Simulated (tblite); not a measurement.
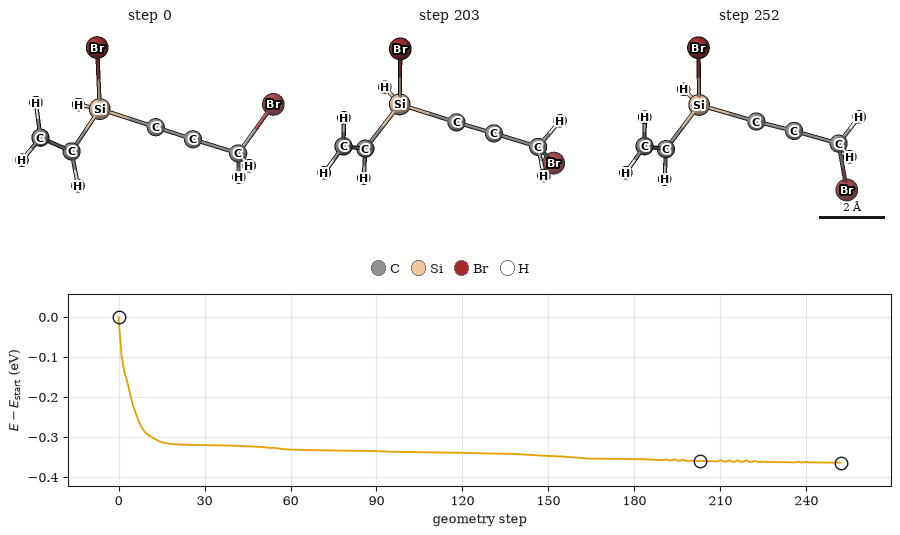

Frames of a relaxation of C5H6Br2Si, marked on the history of the run. Style: ball-and-stick. Shown at a tilt.

Theory: GFN2-xTB geometry optimisation, gas phase (tblite). 

> What happens along the run?

A Br atom moves most after the best rigid fit: 2.84 Å. By element the largest moves are Br 2.84 Å, H 2.08 Å, C 0.35 Å, Si 0.15 Å. Near-neighbour distances that change, for instance: C–Si 1.834 → 1.876 Å, C–C 1.476 → 1.434 Å, C–C 1.358 → 1.324 Å, Br–Si 2.268 → 2.239 Å. Among the angles between lasting bonds that change: C–C–Si 116.0° → 125.2°, Si–C–H 123.3° → 115.8°, H–C–H 123.0° → 115.7°. Among other motions, groups turn about C–Si by about 25°. The energy falls by 0.363 eV in 252 geometry steps. From step 0 to 203: a Br atom moves most (2.20 Å), energy −0.359 eV. From step 203 to 252: a Br atom moves most (0.79 Å), energy −0.004 eV.

```json
{"step": "0", "E − E(0), eV": "0.0000"}
{"step": "1", "E − E(0), eV": "-0.0951"}
{"step": "2", "E − E(0), eV": "-0.1364"}
{"step": "3", "E − E(0), eV": "-0.1610"}
{"step": "4", "E − E(0), eV": "-0.1917"}
{"step": "5", "E − E(0), eV": "-0.2202"}
{"step": "6", "E − E(0), eV": "-0.2406"}
{"step": "7", "E − E(0), eV": "-0.2598"}
{"step": "8", "E − E(0), eV": "-0.2740"}
{"step": "9", "E − E(0), eV": "-0.2855"}
{"step": "10", "E − E(0), eV": "-0.2925"}
{"step": "23", "E − E(0), eV": "-0.3187"}
{"step": "35", "E − E(0), eV": "-0.3202"}
{"step": "48", "E − E(0), eV": "-0.3236"}
{"step": "61", "E − E(0), eV": "-0.3309"}
{"step": "74", "E − E(0), eV": "-0.3332"}
{"step": "86", "E − E(0), eV": "-0.3339"}
{"step": "99", "E − E(0), eV": "-0.3367"}
{"step": "112", "E − E(0), eV": "-0.3379"}
{"step": "125", "E − E(0), eV": "-0.3400"}
{"step": "137", "E − E(0), eV": "-0.3414"}
{"step": "150", "E − E(0), eV": "-0.3466"}
{"step": "163", "E − E(0), eV": "-0.3529"}
{"step": "176", "E − E(0), eV": "-0.3539"}
{"step": "188", "E − E(0), eV": "-0.3564"}
{"step": "201", "E − E(0), eV": "-0.3591"}
{"step": "214", "E − E(0), eV": "-0.3608"}
{"step": "227", "E − E(0), eV": "-0.3619"}
{"step": "239", "E − E(0), eV": "-0.3628"}
{"step": "252", "E − E(0), eV": "-0.3634"}
```

The GFN2-xTB geometry optimisation behind this (14 atoms in its input) needed 1.9 s of wall time on one thread of Arm Neoverse V2, with a peak memory of 0.18 GiB. The host was shared with other jobs.
